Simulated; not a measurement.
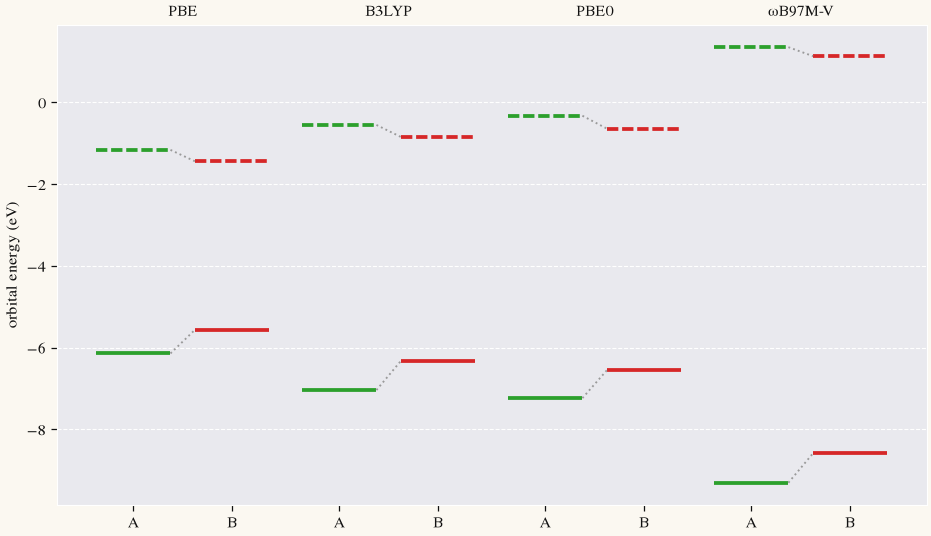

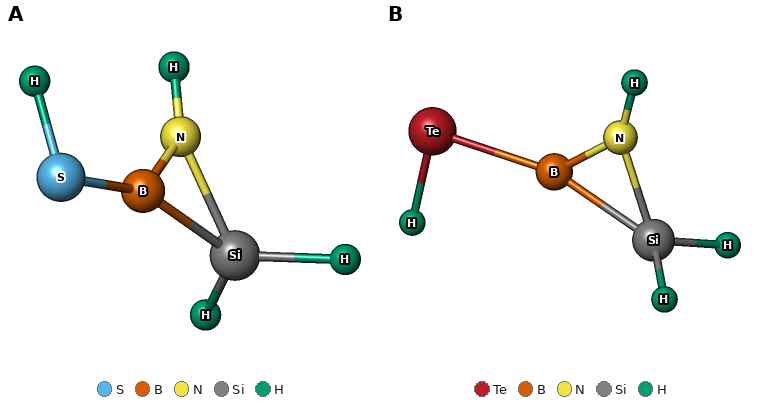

One change: A, BSiNH₄S (SMILES SB1N[SiH2]1), becomes B, BSiNH₄Te (SMILES [TeH]B1N[SiH2]1). SH on B is replaced by TeH. HOMO (solid) and LUMO (dashed) computed in def2-TZVPP at PBE0-D4/def2-TZVP geometries, both minima by their frequencies, gas phase. Empty levels above zero depend strongly on the basis.

What does the change do to HOMO and LUMO?

PBE: the HOMO rises by 0.58 eV, the LUMO falls by 0.28 eV, and the separation goes from 4.98 to 4.11 eV. B3LYP: the HOMO rises by 0.72 eV, the LUMO falls by 0.30 eV, and the separation goes from 6.49 to 5.47 eV. PBE0: the HOMO rises by 0.69 eV, the LUMO falls by 0.32 eV, and the separation goes from 6.91 to 5.90 eV. ωB97M-V: the HOMO rises by 0.72 eV, the LUMO falls by 0.22 eV, and the separation goes from 10.66 to 9.71 eV.

Do the functionals agree on the effect?

They agree on the direction for both levels; the HOMO shift lies between 0.58 and 0.72 eV and the LUMO shift between −0.32 and −0.22 eV, while the separations themselves differ by up to 5.7 eV between functionals.

Note: core potentials past krypton; spin-orbit coupling is left out, and with Te it can shift these values.
